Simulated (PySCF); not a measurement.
# WN (charge −1, triplet): what the fields show

```tsv
atom	x (Å)	y (Å)	z (Å)
W	0.0000	0.0000	-0.1179
N	0.0000	0.0000	1.5491
```

⟨S²⟩ = 2.10, above the pure value of 2.00; core potentials replace the inner electrons of W.

Theory: PBE0/def2-TZVPPD, non-relativistic Hamiltonian with scalar-relativistic core potentials where named, at a bond length of 1.667 Å in PySCF.

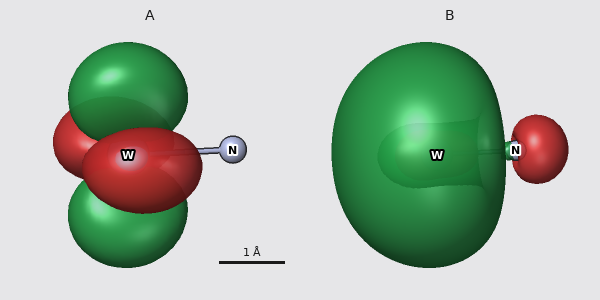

Figure 1. Two frontier α-spin orbitals, each drawn at the value that holds 80 % of its norm (green and red are the two phases), in no order; of a degenerate pair one member is drawn.

Question: Name the orbitals and rank them from lowest to highest energy.

Answer: Orbital B: σ, occupied in this spin, −0.79 eV; mainly on W (100 %).
Orbital A: δ, occupied in this spin, −0.18 eV; almost wholly on W.

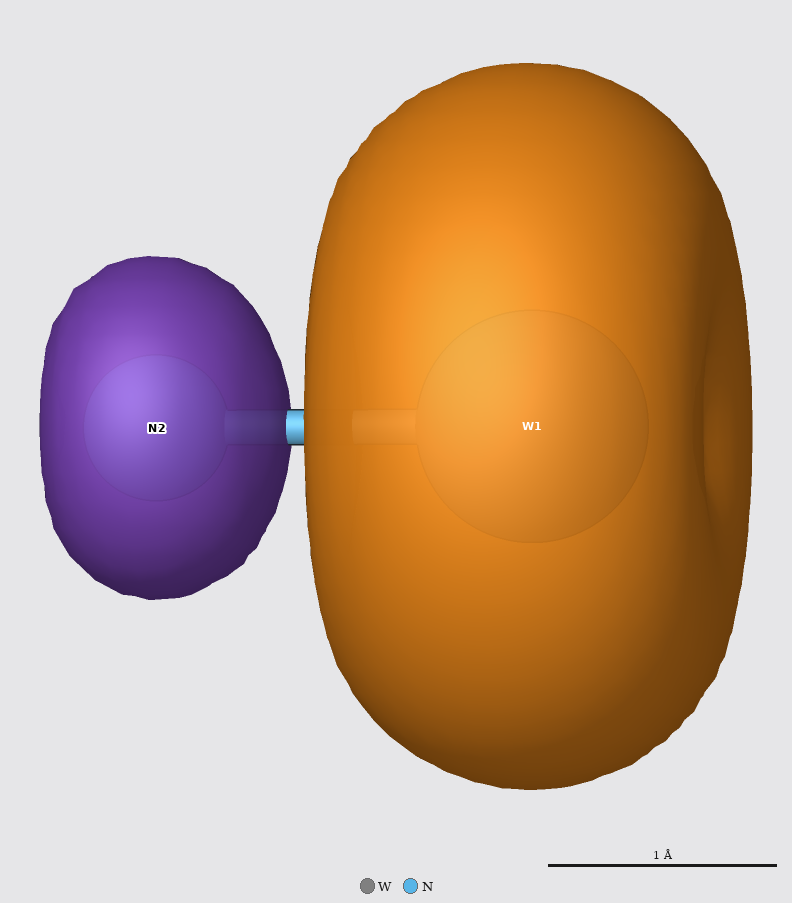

Figure 2. Isosurfaces of the spin density at +0.05 (orange) and −0.05 e/Å³ (purple), seen from one side.

Question: Describe the spin distribution.

Answer: The unpaired spin (2 electrons) lies mostly on W1 (about 2.2), in electrons by Hirshfeld's partition, with opposite, polarisation-induced spin on N2.

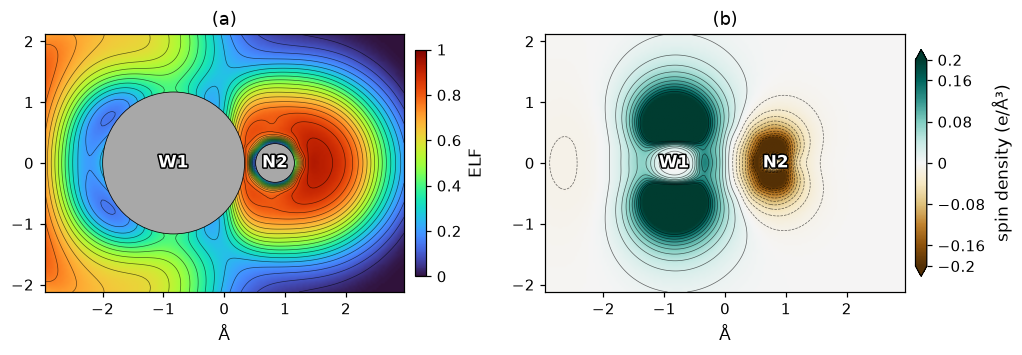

Figure 3. (a) ELF; (b) spin density (α minus β) on a plane that holds the molecular axis. Grey discs cover the atomic cores in the ELF map.

Question: Describe what can be read from this map.

Answer: Atoms in the plane: W and N.
W–N (1.67 Å): the ELF peaks at about 0.80 in the valence shell of N, 0.6 Å from its nucleus, and is about 0.50 at the midpoint.
